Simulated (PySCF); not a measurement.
**doublet HOI+: levels of theory compared**

We compute a comparison of 3 runs (UB3LYP/def2-TZVPP, UBHLYP/def2-TZVPP, UM06-2X/def2-TZVPP) of doublet HOI+. Input form: a Python script.

Program for the calculation: PySCF 2.14.0.

### Step 1. The system as given

The species is HOI+ (3 atoms), meant as a doublet with charge +1. As SMILES of the parent species, `OI`. The shape is that of a PBE0-D4/def2-TZVP optimisation. That shape belongs to the parent species and isn't relaxed for this state.

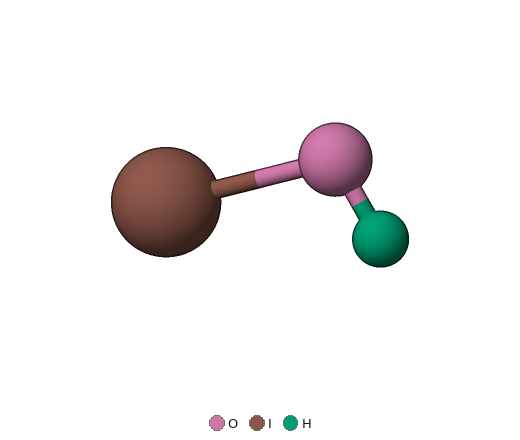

The structure, seen from a chosen angle (oxygen pink, iodine brown, hydrogen teal).

### Step 2. The energy at UB3LYP/def2-TZVPP (core potential) (run 1)

calc.py reads:

```python
from pyscf import gto, dft

molecule = gto.Mole()
molecule.atom = '''
O     -0.710972    -0.883712    -0.478857
I      2.356696     0.246023     1.317215
H     -1.645744     0.637688    -0.838339
'''
molecule.charge = 1
molecule.max_memory = 1860
molecule.ecp = {'I': 'def2-svp'}
molecule.unit = 'bohr'
molecule.verbose = 3
molecule.spin = 1
molecule.basis = 'def2-tzvpp'
molecule.build()

ks = dft.UKS(molecule, xc='b3lyp')
ks.grids.level = 5
ks.conv_tol = 1e-10
ks.kernel()
if not ks.converged:
    ks = ks.newton().run(ks.mo_coeff, ks.mo_occ)

etot = ks.e_tot
print('E = %.10f Eh' % etot)
```

Launch:

```
$ OMP_NUM_THREADS=1 python calc.py
```

Output:

```text
WARN: HOMO -0.806154091172523 >= LUMO -0.806154091172527

converged SCF energy = -373.269074304341  <S^2> = 0.7533907  2S+1 = 2.0033878
E = -373.2690743043 Eh
```

It took 23 s on 1 thread of Arm Neoverse V1, shared host; peak memory 0.47 GiB.

### Step 3. A single-point energy at UBHLYP/def2-TZVPP (core potential) (run 2)

calc.py reads:

```python
from pyscf import gto, dft

mol = gto.Mole()
mol.atom = 'O -0.376230 -0.467640 -0.253400; I 1.247110 0.130190 0.697040; H -0.870890 0.337450 -0.443630'
mol.ecp = {'I': 'def2-svp'}
mol.max_memory = 1860
mol.spin = 1
mol.charge = 1
mol.verbose = 4
mol.basis = 'def2-tzvpp'
mol.build()

myscf = dft.UKS(mol, xc='bhandhlyp')
myscf.conv_tol = 1e-10
myscf.grids.level = 5
myscf.kernel()
if not myscf.converged:
    myscf = myscf.newton().run(myscf.mo_coeff, myscf.mo_occ)

etot = myscf.e_tot
print('E(%s) = %.9f' % ('BHLYP', etot))
```

Launch:

```
$ OMP_NUM_THREADS=1 python calc.py
```

Output:

```text
PySCF version 2.14.0

[INPUT] num. atoms = 3
[INPUT] num. electrons = 33
[INPUT] charge = 1
[INPUT] spin (= nelec alpha-beta = 2S) = 1
[INPUT] symmetry False subgroup None
[INPUT] Mole.unit = angstrom
[INPUT] Symbol           X                Y                Z      unit          X                Y                Z       unit  Magmom
[INPUT]  1 O     -0.376230000000  -0.467640000000  -0.253400000000 AA   -0.710971659845  -0.883711524892  -0.478856599965 Bohr   0.0
[INPUT]  2 I      1.247110000000   0.130190000000   0.697040000000 AA    2.356696347206   0.246023444157   1.317214697867 Bohr   0.0
[INPUT]  3 H     -0.870890000000   0.337450000000  -0.443630000000 AA   -1.645743584622   0.637688080734  -0.838339200641 Bohr   0.0

nuclear repulsion = 63.4907416410612
number of shells = 33
number of NR pGTOs = 157
number of NR cGTOs = 95
basis = def2-tzvpp
ecp = {'I': 'def2-svp'}

[... 34 lines left out ...]
WARN: HOMO -0.828722560960504 >= LUMO -0.828722560960514
[... 82 lines left out ...]
converged SCF energy = -373.077802383348  <S^2> = 0.7564498  2S+1 = 2.0064394
E(BHLYP) = -373.077802383
```

Wall time 28 s (1 thread of Arm Neoverse V1, shared host); peak memory 0.47 GiB.

### Step 4. A single-point energy at UM06-2X/def2-TZVPP (core potential) (run 3)

run.py reads:

```python
from pyscf import gto, dft

molecule = gto.Mole()
molecule.atom = '''
O     -0.376230    -0.467640    -0.253400
I      1.247110     0.130190     0.697040
H     -0.870890     0.337450    -0.443630
'''
molecule.charge = 1
molecule.spin = 1
molecule.verbose = 3
molecule.max_memory = 1860
molecule.basis = 'def2-tzvpp'
molecule.ecp = {'I': 'def2-svp'}
molecule.build()

myscf = dft.UKS(molecule)
myscf.xc = 'm06-2x'
myscf.grids.level = 5
myscf.conv_tol = 1e-10
myscf.kernel()
if not myscf.converged:
    myscf = myscf.newton().run(myscf.mo_coeff, myscf.mo_occ)

etot = myscf.e_tot
print('E(%s) = %.9f' % ('M06-2X', etot))
```

Launch:

```
$ OMP_NUM_THREADS=1 python run.py
```

Output:

```text
WARN: HOMO -0.823437909675395 >= LUMO -0.823437909675388

WARN: HOMO -0.270525641402342 >= LUMO -0.270543807499065

converged SCF energy = -373.057876067713  <S^2> = 0.75793322  2S+1 = 2.0079176
E(M06-2X) = -373.057876068
```

Run time: 74 s. Hardware: 1 thread of Arm Neoverse V1, shared host; peak memory 0.5 GiB.

### Step 5. The series

| run | level | energy (Eh) | HOMO energy (eV) | LUMO energy (eV) | ⟨S²⟩ | wall time |
| --- | --- | --- | --- | --- | --- | --- |
| 1 | UB3LYP/def2-TZVPP (core potential) | -373.269074 | -14.90 | -12.65 | 0.753 | 23 s |
| 2 | UBHLYP/def2-TZVPP (core potential) | -373.077802 | -16.31 | -11.46 | 0.756 | 28 s |
| 3 | UM06-2X/def2-TZVPP (core potential) | -373.057876 | -16.47 | -11.00 | 0.758 | 74 s |

### Step 6. What came out

| quantity | value |
| --- | --- |
| run 3: total energy | -373.05788 Eh |
| run 3: HOMO energy (highest over α and β) | -16.47 eV |
| run 3: LUMO energy (lowest over α and β) | -11.00 eV |
| run 3: ⟨S²⟩ | 0.758 |

In words: Totals of different functionals can't be ranked against each other. All runs together took 2.1 min, the longest 74 s.
